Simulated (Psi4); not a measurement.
BNH6: single-point calculation

BNH6, SMILES [BH3-][NH3+], computed with CASSCF/6-31G*, RHF (Psi4 1.11).

The geometry comes from this level: PBE0-D4/def2-TZVP.

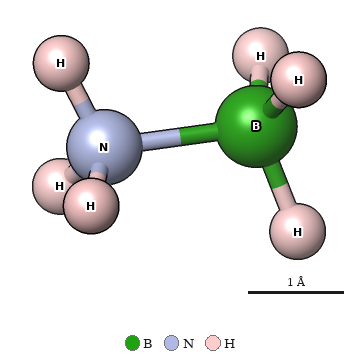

*The structure as given in the input (ball-and-stick view, seen at a tilt).*

Bond lengths as drawn: B–H 1.21 Å, B–N 1.64 Å and H–N 1.01 Å.

### Input file (run.py)
```python
import psi4

psi4.set_memory(1600000000)
psi4.set_num_threads(1)
psi4.core.set_output_file('psi4.out', False)

mol = psi4.geometry("""
0 1
B     -0.36150461     0.47394331    -1.46529364
N      0.39022844    -0.48206913     1.38271261
H     -0.14777658    -1.37647651    -2.79868439
H     -2.51824903     1.22775506    -1.29861979
H      1.14215047     2.12896545    -1.96229161
H      0.26607344     0.95809115     2.64315993
H      2.18565724    -1.15518958     1.42731014
H     -0.78234662    -1.88311208     1.96626003
units bohr
symmetry c1
""")

psi4.set_options({
    'basis': '6-31G*',
    'puream': True,
    'scf_type': 'df',
    'restricted_docc': [7],
    'active': [4],
    'mcscf_type': 'df',
    'mcscf_maxiter': 80,
    'mcscf_r_convergence': 0.0001,
    'mcscf_e_convergence': 1e-06,
    'nat_orbs': True,
})

energy_value, wavefunction = psi4.energy('casscf', return_wfn=True)
print(f'casscf energy: {energy_value:.10f} Eh')
```

Launched with:
```bash
python run.py
```

### What the program printed
```
=> Loading Basis Set <=

    Name: 6-31G*
    Role: ORBITAL
    Keyword: BASIS

         ---------------------------------------------------------
                                   SCF
                              RHF Reference
                        1 Threads,   1525 MiB Core
         ---------------------------------------------------------

  ==> Geometry <==

    Molecular point group: c1
    Full point group: C1

    Geometry (in Bohr), charge = 0, multiplicity = 1:

       Center              X                  Y                   Z               Mass
    ------------   -----------------  -----------------  -----------------  -----------------
         B           -0.414021217365     0.526533364388    -1.568557854352    11.009305360000
         N            0.337711832635    -0.429479075612     1.279448395648    14.003074004430
         H           -0.200293187365    -1.323886455612    -2.901948604352     1.007825032230
         H           -2.570765637365     1.280345114388    -1.401884004352     1.007825032230
         H            1.089633862635     2.181555504388    -2.065555824352     1.007825032230
         H            0.213556832635     1.010681204388     2.539895715648     1.007825032230
         H            2.133140632635    -1.102599525612     1.324045925648     1.007825032230
         H           -0.834863227365    -1.830522025612     1.862995815648     1.007825032230

  Running in c1 symmetry.

  Rotational constants: A =      2.46006  B =      0.59897  C =      0.59896 [cm^-1]
  Rotational constants: A =  73750.85617  B =  17956.54549  C =  17956.43346 [MHz]
  Nuclear repulsion =   40.754562780604559

  Charge       = 0
  Multiplicity = 1
  Electrons    = 18
  Nalpha       = 9
  Nbeta        = 9

  ==> Algorithm <==

  SCF Algorithm Type is DF.
  DIIS enabled.
  MOM disabled.
  Fractional occupation disabled.
  Guess Type is SAD.
  Energy threshold   = 1.00e-08
  Density threshold  = 1.00e-08
  Integral threshold = 1.00e-12

  ==> Primary Basis <==

  Basis Set: 6-31G*
    Blend: 6-31G*
    Number of shells: 24
    Number of basis functions: 40
    Number of Cartesian functions: 42
    Spherical Harmonics?: true
    Max angular momentum: 2

   => Loading Basis Set <=

    Name: (6-31G* AUX)
    Role: JKFIT
    Keyword: DF_BASIS_SCF

  ==> Integral Setup <==

  DFHelper Memory: AOs need 0.004 GiB; user supplied 1.118 GiB.
  SCF_SUBTYPE=INCORE selected. In-core MEM_DF algorithm will be used.
  Using in-core AOs.

  ==> MemDFJK: Density-Fitted J/K Matrices <==

    J tasked:                   Yes
    K tasked:                   Yes
    wK tasked:                   No
    Memory [MiB]:              1144
    Algorithm:                 Core
    Schwarz Cutoff:           1E-12
    Mask sparsity (%):       0.0000
    Fitting Condition:        1E-10

   => Auxiliary Basis Set <=

  Basis Set: (6-31G* AUX)
    Blend: CC-PVDZ-JKFIT
    Number of shells: 102
    Number of basis functions: 278
    Number of Cartesian functions: 312
    Spherical Harmonics?: true
    Max angular momentum: 3

  Minimum eigenvalue in the overlap matrix is 9.6367301521E-03.
  Reciprocal condition number of the overlap matrix is 1.9822899594E-03.
    Using symmetric orthogonalization.

  ==> Pre-Iterations <==

  SCF Guess: Superposition of Atomic Densities via on-the-fly atomic UHF (no occupation information).

   -------------------------
    Irrep   Nso     Nmo
   -------------------------
     A         40      40
   -------------------------
    Total      40      40
   -------------------------

  ==> Iterations <==

                           Total Energy        Delta E     RMS |[F,P]|

   @DF-RHF iter SAD:   -81.96162714493245   -8.19616e+01   0.00000e+00
   @DF-RHF iter   1:   -82.54182720056636   -5.80200e-01   7.80191e-03 ADIIS/DIIS
   @DF-RHF iter   2:   -82.60269580607419   -6.08686e-02   2.70899e-03 ADIIS/DIIS
   @DF-RHF iter   3:   -82.60878919810014   -6.09339e-03   7.67758e-04 ADIIS/DIIS
   @DF-RHF iter   4:   -82.60952235083535   -7.33153e-04   2.29393e-04 ADIIS/DIIS
   @DF-RHF iter   5:   -82.60957376653502   -5.14157e-05   4.16435e-05 DIIS
   @DF-RHF iter   6:   -82.60957730964309   -3.54311e-06   6.43084e-06 DIIS
   @DF-RHF iter   7:   -82.60957739254182   -8.28987e-08   1.17378e-06 DIIS
   @DF-RHF iter   8:   -82.60957739487966   -2.33784e-09   1.56366e-07 DIIS
   @DF-RHF iter   9:   -82.60957739492409   -4.44231e-11   2.02047e-08 DIIS
   @DF-RHF iter  10:   -82.60957739492470   -6.11067e-13   3.38915e-09 DIIS
  Energy and wave function converged.

  ==> Post-Iterations <==

    Orbital Energies [Eh]
    ---------------------

    Doubly Occupied:

       1A    -15.642443     2A     -7.514382     3A     -1.250951
       4A     -0.729207     5A     -0.729169     6A     -0.709071
       7A     -0.507935     8A     -0.406202     9A     -0.406183

    Virtual:

      10A      0.170213    11A      0.255351    12A      0.255364
      13A      0.344561    14A      0.362772    15A      0.362786
      16A      0.409898    17A      0.654362    18A      0.654377
      19A      0.703512    20A      0.876772    21A      0.876802
      22A      0.891125    23A      1.051401    24A      1.133579
      25A      1.133616    26A      1.185661    27A      1.223951
      28A      1.223990    29A      1.279339    30A      1.562382
      31A      1.562395    32A      1.779821    33A      2.001204
      34A      2.065115    35A      2.065153    36A      2.221815
      37A      2.221826    38A      2.673799    39A      2.673846
      40A      2.738107

    Final Occupation by Irrep:
              A
    DOCC [     9 ]
    NA   [     9 ]
    NB   [     9 ]

  @DF-RHF Final Energy:   -82.60957739492470

   => Energetics <=

    Nuclear Repulsion Energy =             40.7545627806045587
    One-Electron Energy =                -190.9371941099474554
    Two-Electron Energy =                  67.5730539344181835
    Total Energy =                        -82.6095773949246990

Computation Completed

Properties will be evaluated at   0.000000,   0.000000,   0.000000 [a0]

Properties computed using the SCF density matrix

 Multipole Moments:

 ------------------------------------------------------------------------------------
     Multipole            Electronic (a.u.)      Nuclear  (a.u.)        Total (a.u.)
 ------------------------------------------------------------------------------------

 L = 1.  Multiply by 2.5417464519 to convert [e a0] to [Debye]
 Dipole X            :          0.4228372            0.1242860            0.5471232
 Dipole Y            :         -0.5375381           -0.1581129           -0.6956509
 Dipole Z            :          1.6015395            0.4708985            2.0724380
 Magnitude           :                                                    2.2535025

 ------------------------------------------------------------------------------------

	total time  =          0 seconds =       0.00 minutes
  Constructing Basis Sets for MCSCF...

   => Loading Basis Set <=

    Name: (6-31G* AUX)
    Role: JKFIT
    Keyword: DF_BASIS_SCF

         ---------------------------------------------------------
                Multi-Configurational Self-Consistent Field
                            (a 'D E T C I' module)

         ---------------------------------------------------------

   ==> Parameters <==

    EX LEVEL       =        4      H0 BLOCKSIZE  =     1000
    VAL EX LEVEL   =        0      H0 GUESS SIZE =     1000
    H0COUPLINGSIZE =        0      H0 COUPLING   =       NO
    MAXITER        =       12      NUM PRINT     =       20
    NUM ROOTS      =        1      ICORE         =        1
    PRINT LVL      =        1      FCI           =      YES
    R CONV         = 1.00e-07      MIXED         =      YES
    E CONV         = 1.00e-06      MIXED4        =      YES
    R4S            =       NO      REPL OTF      =       NO
    DIAG METHOD    =      SEM      FOLLOW ROOT   =        0
    PRECONDITIONER = DAVIDSON      UPDATE        = DAVIDSON
    S              =   0.0000      Ms0           =      YES
    GUESS VECTOR   =  H0BLOCK      OPENTYPE      =     NONE
    COLLAPSE SIZE  =        1      HD AVG        = EVANGELISTI
    MAX NUM VECS   =       13      REF SYM       =     AUTO
    IOPEN        =       NO

    EX ALLOW       =  1  1  1  1
    STATE AVERAGE  =  0(1.00)

   ==> CI Orbital and Space information <==

   ------------------------------------
               Space    Total     A
   ------------------------------------
                 Nso       40    40
                 Nmo       40    40
               Ndocc        9     9
               Nsocc        0     0
   ------------------------------------
               MCSCF Spaces
   ------------------------------------
         Frozen DOCC        0     0
     Restricted DOCC        7     7
              Active        4     4
     Restricted UOCC       29    29
         Frozen UOCC        0     0
   ------------------------------------

   ==> Setting up CI strings <==

    There are 6 alpha and 6 beta strings
    The CI space requires 36 (3.60E+01) determinants and 1 blocks

   ==> Setting up DF-MCSCF integrals <==

  DFHelper Memory: AOs need 0.004 GiB; user supplied 1.192 GiB.
  SCF_SUBTYPE=INCORE selected. In-core MEM_DF algorithm will be used.
  Using in-core AOs.

  ==> MemDFJK: Density-Fitted J/K Matrices <==

    J tasked:                   Yes
    K tasked:                   Yes
    wK tasked:                   No
    Memory [MiB]:              1220
    Algorithm:                 Core
    Schwarz Cutoff:           1E-12
    Mask sparsity (%):       0.0000
    Fitting Condition:        1E-10

   => Auxiliary Basis Set <=

  Basis Set: (6-31G* AUX)
    Blend: CC-PVDZ-JKFIT
    Number of shells: 102
    Number of basis functions: 278
    Number of Cartesian functions: 312
    Spherical Harmonics?: true
    Max angular momentum: 3

  DFHelper Memory: AOs need 0.004 GiB; user supplied 1.192 GiB.
  SCF_SUBTYPE=INCORE selected. In-core MEM_DF algorithm will be used.
  Using in-core AOs.

   ==> Starting DF-MCSCF iterations <==

           Iter         Total Energy       Delta E   Orb RMS    CI RMS  NCI NORB
   @DF-MCSCF  1:    -82.609590667243   -1.3272e-05  6.89e-06  1.20e-14    1    1  Initial CI
      Warning! Maxstep = 1.46, scaling to 0.50
   @DF-MCSCF  2:    -82.610383630754   -7.9296e-04  2.15e-04  2.17e-09    7    1  TS
      Warning! Maxstep = 0.52, scaling to 0.50
   @DF-MCSCF  3:    -82.621902605267   -1.1519e-02  2.13e-03  6.94e-08    7    1  TS
   @DF-MCSCF  4:    -82.625277497209   -3.3749e-03  1.38e-03  1.02e-06    6    1  TS, DIIS
   @DF-MCSCF  5:    -82.625824629509   -5.4713e-04  1.42e-03  1.05e-06    6    1  TS, DIIS
   @DF-MCSCF  6:    -82.628449629536   -2.6250e-03  5.37e-04  1.20e-06    5    1  TS, DIIS
   @DF-MCSCF  7:    -82.628693214450   -2.4358e-04  4.43e-04  1.66e-07    6    1  TS, DIIS
   @DF-MCSCF  8:    -82.629381664189   -6.8845e-04  4.48e-04  3.16e-07    6    1  TS, DIIS
   @DF-MCSCF  9:    -82.629331866935    4.9797e-05  4.43e-04  1.12e-07    5    1  TS, DIIS
   @DF-MCSCF 10:    -82.628675623187    6.5624e-04  3.00e-04  7.29e-08    7    1  TS, DIIS
   @DF-MCSCF 11:    -82.628356342483    3.1928e-04  1.97e-04  5.12e-08    7    1  TS, DIIS
   @DF-MCSCF 12:    -82.628265301989    9.1040e-05  1.37e-04  7.37e-08    7    1  TS, DIIS
   @DF-MCSCF 13:    -82.628261034788    4.2672e-06  1.07e-04  9.64e-08    7    1  TS, DIIS
   @DF-MCSCF 14:    -82.628301783091   -4.0748e-05  1.00e-04  3.15e-08    7    1  TS, DIIS
   @DF-MCSCF 15:    -82.628317034971   -1.5252e-05  1.01e-04  3.84e-08    6    1  TS, DIIS
   @DF-MCSCF 16:    -82.628258352545    5.8682e-05  8.49e-05  3.04e-08    7    1  TS, DIIS
   @DF-MCSCF 17:    -82.628205729094    5.2623e-05  6.39e-05  2.70e-08    7    1  TS, DIIS
   @DF-MCSCF 18:    -82.628192248881    1.3480e-05  5.49e-05  1.02e-08    7    1  TS, DIIS
   @DF-MCSCF 19:    -82.628195239402   -2.9905e-06  5.12e-05  4.09e-08    6    1  TS, DIIS
   @DF-MCSCF 20:    -82.628200815896   -5.5765e-06  4.68e-05  2.23e-08    6    1  TS, DIIS
   @DF-MCSCF 21:    -82.628189798375    1.1018e-05  4.71e-05  1.12e-08    7    1  TS, DIIS
   @DF-MCSCF 22:    -82.628184857113    4.9413e-06  5.35e-05  2.86e-08    7    1  TS, DIIS
   @DF-MCSCF 23:    -82.628215372494   -3.0515e-05  7.59e-05  3.53e-08    7    1  TS, DIIS
   @DF-MCSCF 24:    -82.628199058660    1.6314e-05  6.52e-05  2.00e-08    7    1  TS, DIIS
   @DF-MCSCF 25:    -82.628221944886   -2.2886e-05  8.32e-05  2.48e-08    7    1  TS, DIIS
   @DF-MCSCF 26:    -82.628219063458    2.8814e-06  8.12e-05  1.61e-08    6    1  TS, DIIS
   @DF-MCSCF 27:    -82.628214974795    4.0887e-06  7.82e-05  2.36e-08    6    1  TS, DIIS
   @DF-MCSCF 28:    -82.628212698401    2.2764e-06  7.46e-05  2.58e-08    6    1  TS, DIIS
   @DF-MCSCF 29:    -82.628202711336    9.9871e-06  5.36e-05  4.98e-08    7    1  TS, DIIS
   @DF-MCSCF 30:    -82.628209905278   -7.1939e-06  4.69e-05  5.18e-08    6    1  TS, DIIS
   @DF-MCSCF 31:    -82.628222866631   -1.2961e-05  5.12e-05  1.69e-08    7    1  TS, DIIS
   @DF-MCSCF 32:    -82.628274492768   -5.1626e-05  7.78e-05  3.27e-09    8    1  TS, DIIS
   @DF-MCSCF 33:    -82.628204927106    6.9566e-05  6.30e-05  2.65e-08    7    1  TS, DIIS
   @DF-MCSCF 34:    -82.628188840971    1.6086e-05  6.67e-05  3.86e-08    6    1  TS, DIIS
   @DF-MCSCF 35:    -82.628179917042    8.9239e-06  5.88e-05  4.77e-08    6    1  TS, DIIS
   @DF-MCSCF 36:    -82.628155086739    2.4830e-05  4.61e-05  2.86e-08    7    1  TS, DIIS
   @DF-MCSCF 37:    -82.628155728511   -6.4177e-07  4.55e-05  2.91e-08    6    1  TS, DIIS

          @DF-MCSCF has converged!

   @DF-MCSCF Final Energy:  -82.628155728511288

   Computing CI Natural Orbitals

   ==> Starting CI iterations <==

    H0 Block Eigenvalue = -82.62815573

    Simultaneous Expansion Method (Block Davidson Method)
    Using 1 initial trial vectors

     Iter   Root       Total Energy       Delta E      C RMS

   @CI  0:     0    -82.628155728511   -4.6108E+00   7.6346E-14
    Warning: Norm of correction (root 0) is < 1.0E-13
   @CI  1:     0    -82.628155728511   0.0000E+00   6.0891E-14 c

   ==> Energetics <==

    SCF energy =          -82.609577394924699
    Total MCSCF energy =  -82.628155728511288

   ==> MCSCF root 0 information <==

    MCSCF Root 0 energy =   -82.628155728511260

   Active Space Natural occupation numbers:

         A   1.999818         A   1.981989         A   0.017973
         A   0.000219

   The 20 most important determinants:

    *   1    0.995442  (    0,    0)  8AX 9AX
    *   2   -0.094776  (    1,    1)  8AX 10AX
    *   3   -0.009301  (    4,    4)  9AX 11AX
    *   4   -0.004349  (    3,    3)  8AX 11AX
    *   5    0.001309  (    1,    4)  8AA 9AB 10AA 11AB
    *   6    0.001309  (    4,    1)  8AB 9AA 10AB 11AA
    *   7    0.001058  (    0,    5)  8AA 9AA 10AB 11AB
    *   8    0.001058  (    5,    0)  8AB 9AB 10AA 11AA
    *   9    0.000891  (    5,    5)  10AX 11AX
    *  10   -0.000568  (    2,    2)  9AX 10AX
    *  11   -0.000513  (    3,    4)  8AA 9AB 11AX
    *  12   -0.000513  (    4,    3)  8AB 9AA 11AX
    *  13    0.000251  (    2,    3)  8AB 9AA 10AA 11AB
    *  14    0.000251  (    3,    2)  8AA 9AB 10AB 11AA
    *  15   -0.000149  (    4,    5)  9AA 10AB 11AX
    *  16   -0.000149  (    5,    4)  9AB 10AA 11AX
    *  17    0.000073  (    1,    2)  8AA 9AB 10AX
    *  18    0.000073  (    2,    1)  8AB 9AA 10AX
    *  19   -0.000028  (    3,    5)  8AA 10AB 11AX
    *  20   -0.000028  (    5,    3)  8AB 10AA 11AX

Properties will be evaluated at   0.000000,   0.000000,   0.000000 [a0]

Properties computed using the CASSCF density matrix

 Multipole Moments:

 ------------------------------------------------------------------------------------
     Multipole            Electronic (a.u.)      Nuclear  (a.u.)        Total (a.u.)
 ------------------------------------------------------------------------------------

 L = 1.  Multiply by 2.5417464519 to convert [e a0] to [Debye]
 Dipole X            :          0.4012279            0.1242860            0.5255139
 Dipole Y            :         -0.5286831           -0.1581129           -0.6867960
 Dipole Z            :          1.5990722            0.4708985            2.0699708
 Magnitude           :                                                    2.2433530

 ------------------------------------------------------------------------------------
```

### Results in brief

| quantity | value |
| --- | --- |
| outcome | converged |
| total energy | −82.628156 hartree |
| SCF energy | −82.609577 hartree |
| CASSCF energy | −82.628156 hartree |
| correlation energy | −0.018578 hartree |
| basis functions | 40 |
| hardware | 1 thread of AMD EPYC (Zen 3), 176 GiB of memory available, shared host |
| wall time | 2.8 s |
| peak memory | 0.19 GiB |

### Notes

Further notes kept with the run: active space taken by orbital order; may be a local solution.
